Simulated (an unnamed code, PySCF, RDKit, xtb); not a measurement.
# BCBrO: from the formula to a structure

Given the formula BCBrO and nothing else, which arrangement of the atoms is the most stable in the gas at 298.15 K, and what are its properties?

Plan: many cheap relaxations first (GFN2-xTB), then density-functional screening, relaxation at B3LYP-D3(BJ)/6-311G**, vibrations and a final energy. The numbers are computed, not measured.

6 further runs of the same task are left out: 6 set aside as unsound or not needed.

## (1) Drawing up candidates

A program enumerates the bonding patterns with one Lewis structure each (two rings at most, one unusual centre or charged pair), with their diastereomers. O–O, O–halogen and N–halogen bonds and N–N–N chains are not drawn. That gives 6 candidates.

| label | SMILES | spin |
| --- | --- | --- |
| c222 | [B]C(=O)Br | singlet |
| c632 | O=C=BBr | singlet |
| c692 | Br[B-]1=[C+]O1 | singlet |
| c830 | [B]C(=O)Br | triplet |
| c938 | BrC1=BO1 | singlet |
| c980 | O=[B-]=[C+]Br | singlet |

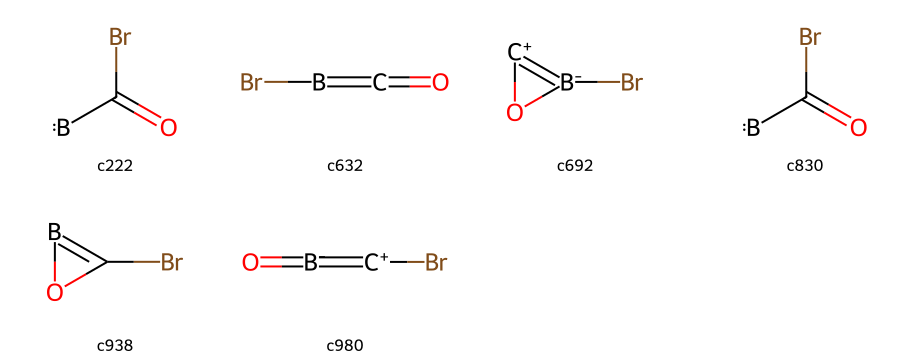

Structural formulas of the candidates.

Candidates are built by distance geometry, with a force field where one applies, in up to four conformers (letters a to d). 10 starts with atoms placed at random are added, to find patterns that the rules miss.

## (2) Search with GFN2-xTB

All 17 starts are relaxed the same way. One of them, c146 (atoms placed at random), in full:

start.xyz

```xyz
4
c146
C     -1.620270    -0.059650    -0.401400
B     -0.144440    -1.181540     0.598260
Br     0.624970     1.687370    -0.307840
O      0.472520     0.606250     1.597540
```

Started as:

```console
$ xtb start.xyz --gfn 2 --opt
```

Output (excerpt; [...] marks lines left out):

```text
* xtb version 6.7.1
[...]
          :  # basis functions                  22          :
[...]
          :  # electrons                        20          :
[...]
          :  Hamiltonian                  GFN2-xTB          :
[...]
          :  net charge                          0          :
          :  unpaired electrons                  0          :
[...]
   *** convergence criteria satisfied after 40 iterations ***
[...]
   *** GEOMETRY OPTIMIZATION CONVERGED AFTER 36 ITERATIONS ***
[...]
   *** convergence criteria satisfied after 4 iterations ***
[...]
         ::                     SUMMARY                     ::
         :::::::::::::::::::::::::::::::::::::::::::::::::::::
         :: total energy             -11.299831229026 Eh    ::
         :: gradient norm              0.000621145487 Eh/a0 ::
         :: HOMO-LUMO gap              0.233751421636 eV    ::
         ::.................................................::
         :: SCC energy               -11.367869195769 Eh    ::
         :: -> isotropic ES            0.021797816622 Eh    ::
         :: -> anisotropic ES         -0.000389409758 Eh    ::
         :: -> anisotropic XC          0.008016494268 Eh    ::
         :: -> dispersion             -0.002096777337 Eh    ::
         :: repulsion energy           0.068037966743 Eh    ::
         :: add. restraining           0.000000000000 Eh    ::
         :: total charge              -0.000000000000 e     ::
         :::::::::::::::::::::::::::::::::::::::::::::::::::::
[...]
        10        1.9785           -0.4265071             -11.6058 (HOMO)
        11        0.0215           -0.4179169             -11.3721 (LUMO)
[...]
     #   Z          covCN         q      C6AA      α(0)
     1   6 C        0.906    -0.142    39.959    10.576
     2   5 B        1.703     0.400    32.994    12.105
     3  35 Br       0.730    -0.047   185.499    21.957
     4   8 O        1.510    -0.211    17.631     5.663
[...]
     #   Z sym  total        # sym  WBO       # sym  WBO       # sym  WBO
 ---------------------------------------------------------------------------
     1   6 C    2.218 --     2 B    1.380     3 Br   0.702     4 O    0.136
     2   5 B    3.376 --     4 O    1.904     1 C    1.380
     3  35 Br   1.324 --     1 C    0.702     4 O    0.529
     4   8 O    2.568 --     2 B    1.904     3 Br   0.529     1 C    0.136
 ---------------------------------------------------------------------------
[...]
molecular dipole:
                 x           y           z       tot (Debye)
 q only:       -0.267      -0.197      -0.087
   full:       -0.003       0.017      -0.026       0.079
molecular quadrupole (traceless):
[...]
          | TOTAL ENERGY              -11.299831229026 Eh   |
          | GRADIENT NORM               0.000621145487 Eh/α |
          | HOMO-LUMO GAP               0.233751421636 eV   |
           -------------------------------------------------
[...]
```

## (3) What the search left

17 of the 17 relaxations converged; 7 ended on a minimum already found. 10 distinct structures remain:

| label | start | SMILES after | spin | energy (kcal/mol) | note |
| --- | --- | --- | --- | --- | --- |
| c222a | drawn and random | O=C=BBr | singlet | 0.0 | bonds changed |
| c830a | drawn | O=C=BBr | triplet | 3.0 | bonds changed |
| c980a | drawn and random | O=[B-]=[C+]Br | singlet | 9.0 |  |
| c692a | drawn and random | Br[B-]1=[C+]O1 | singlet | 12.4 |  |
| c038 | random | [C-2]=[O+][B+]Br | singlet | 34.6 |  |
| c472 | random | [B][O][C][Br] ‡ | singlet | 46.6 |  |
| c938a | drawn | BrC1=BO1 | singlet | 53.8 |  |
| c337 | random | [B]1[O][C][Br]1 ‡ | singlet | 59.1 |  |
| c769 | random | [Br].[C][B][O] ‡ | singlet | 91.8 | loosely bound |
| c550 | random | [C][B][Br][O] ‡ | singlet | 152.0 |  |

‡ marks the bonded skeleton alone, with all bonds drawn single: no Lewis structure was assigned that passes a check against the bond lengths.

GFN2-xTB has no spin polarisation, so it can't rank spin states and is rough for open shells.

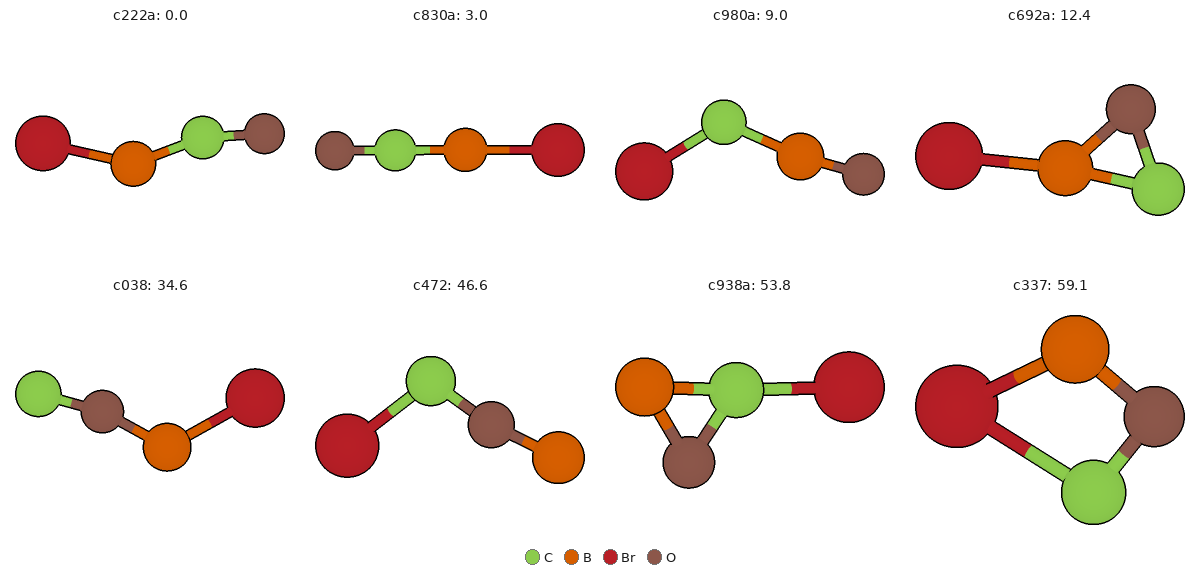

The 8 lowest minima that did not fall apart, with their GFN2-xTB energies in kcal/mol.

## (4) Second filter: single points

A choice of the minima (the low ones first, few conformers of a pattern, up to a cap) and the lowest that fell apart get a single point at r2SCAN-D4/def2-SVP on the tight-binding geometry, and one at HF/STO-3G for comparison. The lowest singlets are also tried as triplets at the same geometry (label ending in t). The first, c222a:

input.yaml

```yaml
crystal:
  periodic: [false, false, false]
  atoms:
    - {symbol: C, position_ang: [-0.382060, 0.053021, 1.486947]}
    - {symbol: B, position_ang: [0.046575, -1.149887, 0.874927]}
    - {symbol: Br, position_ang: [0.641841, -2.821094, 1.318052]}
    - {symbol: O, position_ang: [-0.776612, 1.158354, 1.589013]}
basis:
  gaussian:
    orbitals: def2-SVP
hamiltonian:
  xc: {name: r2SCAN}
  dispersion: d4
scf:
  lower_state_search: off
output: {orbitals: {seedname: orbitals}}
```

Started as:

```console
$ dft run input.yaml --threads 1 --pin off --max-ram 2610MiB --events-out events.jsonl --progress --plain --runs-dir runs
```

Output (excerpt; [...] marks lines left out):

```text
Warning: RAYON_NUM_THREADS=1 ignored (pool sized by the plan → 1); use --threads N
Functional definition: r2SCAN
  name "r2SCAN"
[...]
800 factors; their error is unknown
[...]
mean field -73790.65171059 eV, -2711.7564332640 hartree, gradient 2.4e-6 eV, S^2 0.000000; 0 other end points of the search recorded, 0 dependent functions left out
reference -73790.65171663 eV, -2711.7564334860 hartree; 27, 27 occupied and 47, 47 virtual orbitals, 800 factors
Total energy: -73790.67126604 eV, -2711.7571519136 hartree
Checks for a lower state left out: stability, starts, cluster_reference, orbital_swaps, neighbouring_geometries, increment
```

It took 4.2 s on 1 thread of Intel Xeon at 2.50GHz (Skylake/Cascade Lake), shared host.

Relative energies in kcal/mol, each column from its lowest structure that stays in one piece:

| label | SMILES | spin | GFN2-xTB | HF/STO-3G | r2SCAN-D4/def2-SVP |
| --- | --- | --- | --- | --- | --- |
| c830a | O=C=BBr | triplet | 3.0 | 0.0 | 0.0 |
| c980at | O=[B-]=[C+]Br | triplet | – | – | 15.8 |
| c222a | O=C=BBr | singlet | 0.0 | 38.2 | 21.9 |
| c692a | Br[B-]1=[C+]O1 | singlet | 12.4 | 7.4 | 26.3 |
| c980a | O=[B-]=[C+]Br | singlet | 9.0 | 29.2 | 32.0 |
| c692at | Br[B-]1=[C+]O1 | triplet | – | – | 50.3 |
| c038 | [C-2]=[O+][B+]Br | singlet | 34.6 | 90.7 | 73.3 |

## (5) Relaxing the best candidates

3 candidates are relaxed at B3LYP-D3(BJ)/6-311G** (chosen among the lowest in one piece, with other spins of them). The first, c830a:

input.yaml

```yaml
crystal:
  periodic: [false, false, false]
  atoms:
    - {symbol: C, position_ang: [-0.386359, 0.122664, 1.391257]}
    - {symbol: B, position_ang: [0.068578, -1.175191, 1.276118]}
    - {symbol: Br, position_ang: [0.653408, -2.893957, 1.125787]}
    - {symbol: O, position_ang: [-0.774908, 1.241476, 1.490262]}
basis:
  gaussian:
    orbitals: 6-311G_st__st_.json
magnetization:
  spin_polarized: true
  initial_magnetization: 2
hamiltonian:
  xc: {name: B3LYP}
  dispersion: d3bj
relax:
  f_tol: 0.003
```

The basis set 6-311G** is read from a file made from the Basis Set Exchange's data (not shown).

Started as:

```console
$ dft run input.yaml --threads 1 --pin off --max-ram 2610MiB --events-out events.jsonl --progress --plain --runs-dir runs
```

Output (excerpt; [...] marks lines left out):

```text
Warning: RAYON_NUM_THREADS=1 ignored (pool sized by the plan → 1); use --threads N
[...]
Functional definition: B3LYP
  name "B3LYP"
[...]
886 factors; integrals over basis functions are off by at most 4.2e-4 eV
[...]
mean field -73805.83158537 eV, -2712.3142833727 hartree, gradient 5.0e-5 eV, S^2 2.007989; 0 other end points of the search recorded, 0 dependent functions left out
[...]
reference -73805.83176381 eV, -2712.3142899304 hartree; 28, 26 occupied and 70, 72 virtual orbitals, 886 factors
relax step   1: F+E_penalty+E_count = -73805.98283306 eV  Δ(F+E_penalty+E_count) = +0.000e0 eV  max|allowed force component| = 1.285e0 eV/Å  Δτ_max = 0.0000 Å  (30 SCF iters, accepted)
[...]
relax step   3: F+E_penalty+E_count = -73805.99673910 eV  Δ(F+E_penalty+E_count) = -1.502e-3 eV  max|allowed force component| = 6.588e-3 eV/Å  Δτ_max = 0.0074 Å  (31 SCF iters, accepted)
[...]
relax step   4: F+E_penalty+E_count = -73805.99674025 eV  Δ(F+E_penalty+E_count) = -1.150e-6 eV  max|allowed force component| = 2.494e-3 eV/Å  Δτ_max = 0.0002 Å  (23 SCF iters, accepted)
886 factors; integrals over basis functions are off by at most 4.3e-4 eV
mean field -73805.84617219 eV, -2712.3148194287 hartree, gradient 1.5e-5 eV, S^2 2.007998; 1 other end points of the search recorded, 0 dependent functions left out
[...]
reference -73805.84635111 eV, -2712.3148260037 hartree; 28, 26 occupied and 70, 72 virtual orbitals, 886 factors
Total energy: -73805.99691916 eV, -2712.3203592777 hartree
Atom 0 at    -0.390574     0.134474     1.392349 Å, force     0.002494     0.000576     0.000043 eV/Å
Atom 1 at     0.066012    -1.170821     1.276641 Å, force    -0.002430    -0.001423     0.000157 eV/Å
Atom 2 at     0.659606    -2.910065     1.124276 Å, force     0.000861     0.000349    -0.000132 eV/Å
Atom 3 at    -0.774325     1.241404     1.490159 Å, force    -0.000925     0.000498    -0.000069 eV/Å
Dipole moment:     0.109822    -0.318433    -0.028059 e Å
```

Run time: 65 s. Hardware: 1 thread of Intel Xeon at 2.50GHz (Skylake/Cascade Lake), shared host.

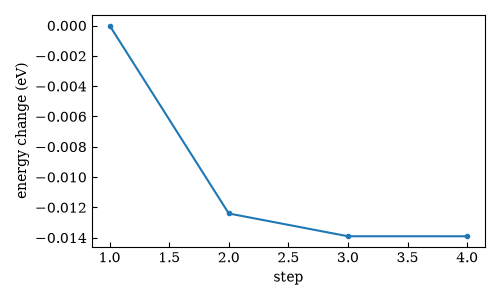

Energy along the run, all evaluated steps.

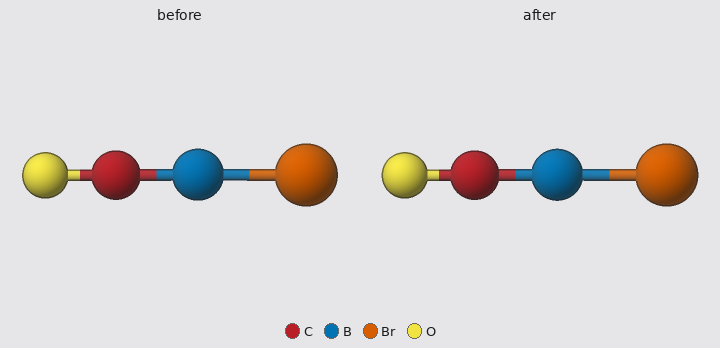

Before and after, at one scale.

After the run. Bond lengths: C1–B2 1.388 Å, B2–Br3 1.844 Å, C1–O4 1.176 Å. Angles: C1–B2–Br3 179.6°, B2–C1–O4 179.8°.

## (6) After refinement

| label | spin | r2SCAN-D4/def2-SVP (kcal/mol) | B3LYP-D3(BJ)/6-311G**, relaxed (kcal/mol) | time |
| --- | --- | --- | --- | --- |
| c830a | triplet | 0.0 | 0.0 | 65 s |
| c980at | triplet | 15.8 | 10.3 | 1.8 min |
| c222a | singlet | 21.9 | 16.7 | 64 s |

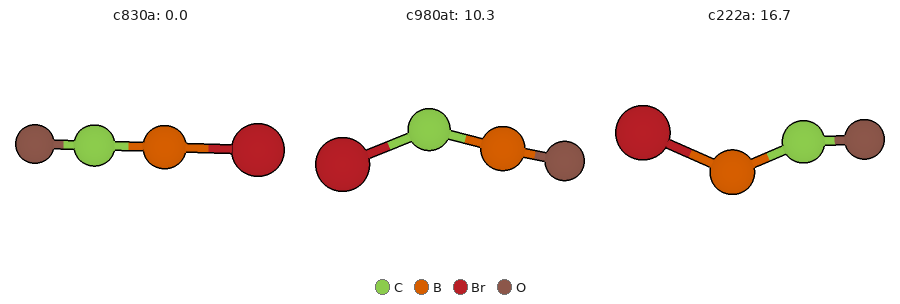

The relaxed structures, with energies at B3LYP-D3(BJ)/6-311G** in kcal/mol.

## (7) Harmonic analysis of the finalists

The lowest few in one piece go on as finalists. Harmonic vibrations at B3LYP-D3(BJ)/6-311G** test each finalist and give the zero-point energy and the thermal terms. The first, c830a:

input.yaml

```yaml
basis:
  gaussian:
    orbitals: 6-311G_st__st_.json
crystal:
  periodic: [false, false, false]
  atoms:
    - symbol: C
      position_ang: [0.000000, 0.000000, -0.860936]
    - symbol: B
      position_ang: [0.000000, 0.000000, 0.526734]
    - symbol: Br
      position_ang: [0.000000, 0.000000, 2.370775]
    - symbol: O
      position_ang: [0.000000, 0.000000, -2.036574]
magnetization:
  spin_polarized: true
  initial_magnetization: 2
scf:
  lower_state_search: off
phonons: {}
hamiltonian:
  xc: {name: B3LYP}
  dispersion: d3bj
```

The basis set 6-311G** is read from a file made from the Basis Set Exchange's data (not shown).

Started as:

```console
$ dft run input.yaml --threads 1 --pin off --max-ram 2610MiB --events-out events.jsonl --progress --plain --runs-dir runs
```

Output (excerpt; [...] marks lines left out):

```text
Warning: RAYON_NUM_THREADS=1 ignored (pool sized by the plan → 1); use --threads N
[... 2 set-up lines as earlier in the session ...]
[...]
888 factors; integrals over basis functions are off by at most 5.3e-4 eV
[...]
mean field -73805.84618061 eV, -2712.3148197382 hartree, gradient 4.3e-6 eV, S^2 2.007997; 0 other end points of the search recorded, 0 dependent functions left out
[...]
reference -73805.84635952 eV, -2712.3148263128 hartree; 28, 26 occupied and 70, 72 virtual orbitals, 888 factors
[...]
888 factors; integrals over basis functions are off by at most 5.3e-4 eV
mean field -73805.84616560 eV, -2712.3148191863 hartree, gradient 8.8e-7 eV, S^2 2.007998; 0 other end points of the search recorded, 0 dependent functions left out
[...]
reference -73805.84634450 eV, -2712.3148257610 hartree; 28, 26 occupied and 70, 72 virtual orbitals, 888 factors
[...]
888 factors; integrals over basis functions are off by at most 5.3e-4 eV
mean field -73805.84593172 eV, -2712.3148105916 hartree, gradient 3.0e-6 eV, S^2 2.008031; 0 other end points of the search recorded, 0 dependent functions left out
[...]
reference -73805.84611060 eV, -2712.3148171654 hartree; 28, 26 occupied and 70, 72 virtual orbitals, 888 factors
Total energy: -73805.99692761 eV, -2712.3203595881 hartree
Atom 0 at     0.000000     0.000000    -0.860936 Å, force    -0.000000    -0.000000     0.000321 eV/Å
Atom 1 at     0.000000     0.000000     0.526734 Å, force    -0.000000    -0.000000     0.000517 eV/Å
Atom 2 at     0.000000     0.000000     2.370775 Å, force     0.000000     0.000000     0.000202 eV/Å
Atom 3 at     0.000000     0.000000    -2.036574 Å, force     0.000000     0.000000    -0.001040 eV/Å
Dipole moment:    -0.000000    -0.000000     0.338031 e Å
Vibrations: 94.13 94.13 386.79 386.79 431.80 1351.00 2083.79 cm⁻¹, zero-point energy 0.299323 eV
Checks for a lower state left out: stability, starts, cluster_reference, orbital_swaps, neighbouring_geometries, increment
```

It took 3.5 min on 1 thread of Intel Xeon at 2.50GHz (Skylake/Cascade Lake), shared host.

## (8) Zero-point energy and free-energy terms

At 298.15 K and 1 atm, ideal gas, rigid rotor and harmonic oscillator:

| label | SMILES | spin | point group | lowest mode (cm⁻¹) | zero-point (kcal/mol) | G − E (kcal/mol) |
| --- | --- | --- | --- | --- | --- | --- |
| c830a | O=C=BBr | triplet | C∞v | 94 | 6.9 | -10.7 |
| c980at | O=[B-]=[C+]Br | triplet | Cs | 120 | 6.7 | -11.6 |
| c222a | O=C=BBr | singlet | Cs | 153 | 6.3 | -11.4 |

## (9) The final energy

Each finalist gets a single point at CCSD(T)/def2-TZVPP.

c830a, CCSD(T)/def2-TZVPP:

input.yaml

```yaml
crystal:
  periodic: [false, false, false]
  atoms:
    - symbol: C
      position_ang: [0.000000, 0.000000, -0.860936]
    - symbol: B
      position_ang: [0.000000, 0.000000, 0.526734]
    - symbol: Br
      position_ang: [0.000000, 0.000000, 2.370775]
    - symbol: O
      position_ang: [0.000000, 0.000000, -2.036574]
basis:
  gaussian:
    orbitals: def2-TZVPP
magnetization:
  spin_polarized: true
  initial_magnetization: 2
correlation:
  method: ccsd_t
  frozen_orbitals: {B: 1, C: 1, Br: 9, O: 1}
scf:
  omitted_lower_state_checks: [cluster_reference]
```

Started as:

```console
$ dft run input.yaml --threads 1 --pin off --max-ram 2610MiB --events-out events.jsonl --progress --plain --runs-dir runs
```

Output (excerpt; [...] marks lines left out):

```text
Warning: RAYON_NUM_THREADS=1 ignored (pool sized by the plan → 1); use --threads N
Functional definition: HF
  name "HF"
[...]
926 factors; integrals over basis functions are off by at most 1.3e-3 eV
[...]
mean field -73738.78744713 eV, -2709.8504567367 hartree, gradient 3.4e-6 eV, S^2 2.053714; 0 other end points of the search recorded, 0 dependent functions left out
12 core orbitals not correlated: weight in the atoms' cores, before any rotation towards them, 1.000 or more for the frozen orbitals, at most 0.000 for the correlated occupied ones
reference -73738.78744713 eV, -2709.8504567367 hartree; 16, 14 occupied and 113, 115 virtual orbitals, 926 factors
second order -19.18008608 eV of doubles, -0.00000000 eV of singles
cycle   1  -18.88489552 eV  change    3.0e-1 eV  update   1.2e-1
[...]
cycle  11  -19.52807117 eV  change   -3.1e-6 eV  update   1.2e-5
perturbative correction -0.87554160 eV, -0.0321755603 hartree
Total energy: -73759.19105990 eV, -2710.6002756759 hartree
Checks for a lower state left out: cluster_reference
```

It took 1.7 min on 1 thread of Intel Xeon at 2.50GHz (Skylake/Cascade Lake), shared host; peak memory 1.2 GiB.

## (10) c980at at CCSD(T)/def2-TZVPP

input.yaml

```yaml
crystal:
  periodic: [false, false, false]
  atoms:
    - {symbol: C, position_ang: [0.094086, -0.746626, 2.024104]}
    - {symbol: B, position_ang: [-0.643310, -0.287781, 0.846736]}
    - {symbol: Br, position_ang: [1.457588, -1.781653, 2.559349]}
    - {symbol: O, position_ang: [-1.293114, 0.128085, -0.089206]}
basis:
  gaussian:
    orbitals: def2-TZVPP
magnetization:
  spin_polarized: true
  initial_magnetization: 2
correlation:
  method: ccsd_t
  frozen_orbitals: {B: 1, C: 1, Br: 9, O: 1}
scf:
  omitted_lower_state_checks: [cluster_reference]
```

Started as:

```console
$ dft run input.yaml --threads 1 --pin off --max-ram 2610MiB --events-out events.jsonl --progress --plain --runs-dir runs
```

Output (excerpt; [...] marks lines left out):

```text
Warning: RAYON_NUM_THREADS=1 ignored (pool sized by the plan → 1); use --threads N
[... 2 set-up lines as earlier in the session ...]
[...]
933 factors; integrals over basis functions are off by at most 7.3e-4 eV
[...]
mean field -73738.73471900 eV, -2709.8485190136 hartree, gradient 4.8e-6 eV, S^2 2.050276; 1 other end points of the search recorded, 0 dependent functions left out
12 core orbitals not correlated: weight in the atoms' cores, before any rotation towards them, 1.000 or more for the frozen orbitals, at most 0.000 for the correlated occupied ones
reference -73738.73471900 eV, -2709.8485190136 hartree; 16, 14 occupied and 113, 115 virtual orbitals, 933 factors
second order -18.82479984 eV of doubles, -0.00000000 eV of singles
cycle   1  -18.54921528 eV  change    2.8e-1 eV  update   1.3e-1
[...]
cycle  11  -19.25814991 eV  change    2.2e-5 eV  update   3.0e-5
perturbative correction -0.84450594 eV, -0.0310350208 hartree
Total energy: -73758.83737485 eV, -2710.5872779901 hartree
Checks for a lower state left out: cluster_reference
```

Run time: 5.2 min. Hardware: 1 thread of Intel Xeon at 2.50GHz (Skylake/Cascade Lake), shared host; peak memory 2.1 GiB.

For c222a the log finds that unrestricted Hartree-Fock orbitals lie lower, a sign to watch the closed-shell reference there.

## (11) Free energies and the winner

Energies in kcal/mol from c830a; G adds the thermal terms to the CCSD(T)/def2-TZVPP energy. The columns left of the relaxed level are at the tight-binding geometries.

| label | SMILES | spin | r2SCAN-D4/def2-SVP | B3LYP-D3(BJ)/6-311G** | HF/def2-TZVPP | MP2/def2-TZVPP | CCSD(T)/def2-TZVPP | G | share at equilibrium | T1 |
| --- | --- | --- | --- | --- | --- | --- | --- | --- | --- | --- |
| c830a | O=C=BBr | triplet | 0.0 | 0.0 | 0.0 | 0.0 | 0.0 | 0.0 | 100.0 % | 0.017 |
| c980at | O=[B-]=[C+]Br | triplet | 15.8 | 10.3 | 1.2 | 9.4 | 8.2 | 7.2 | < 0.1 % | 0.022 |
| c222a | O=C=BBr | singlet | 21.9 | 16.7 | 31.1 | 11.6 | 10.5 | 9.8 | < 0.1 % | 0.017 |

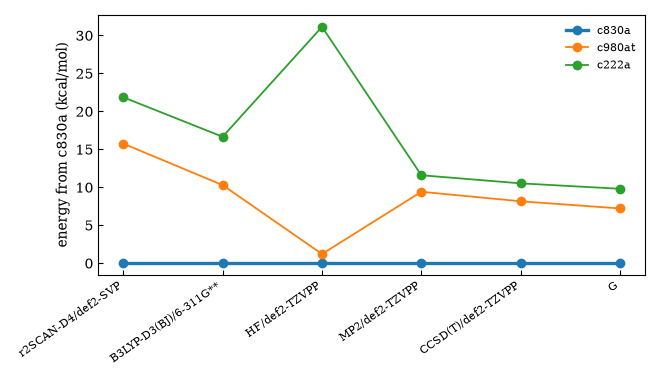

The finalists at each level, measured from c830a.

Lowest found: c830a, `O=C=BBr`, a triplet of point group C∞v. Bond lengths: C1–B2 1.388 Å, B2–Br3 1.844 Å, C1–O4 1.176 Å. Angles: C1–B2–Br3 180.0°, B2–C1–O4 180.0°.

```xyz
4

C     0.0000    0.0000   -0.8609
B     0.0000    0.0000    0.5267
Br    0.0000    0.0000    2.3708
O     0.0000    0.0000   -2.0366
```

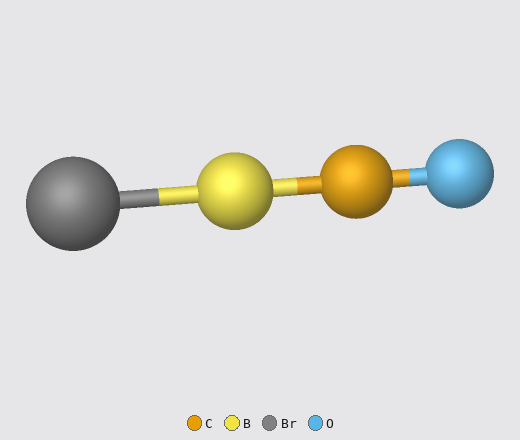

The lowest structure found, seen from a chosen angle (carbon amber, boron yellow, bromine grey, oxygen blue).

(Part 1 of 2 ends here.)
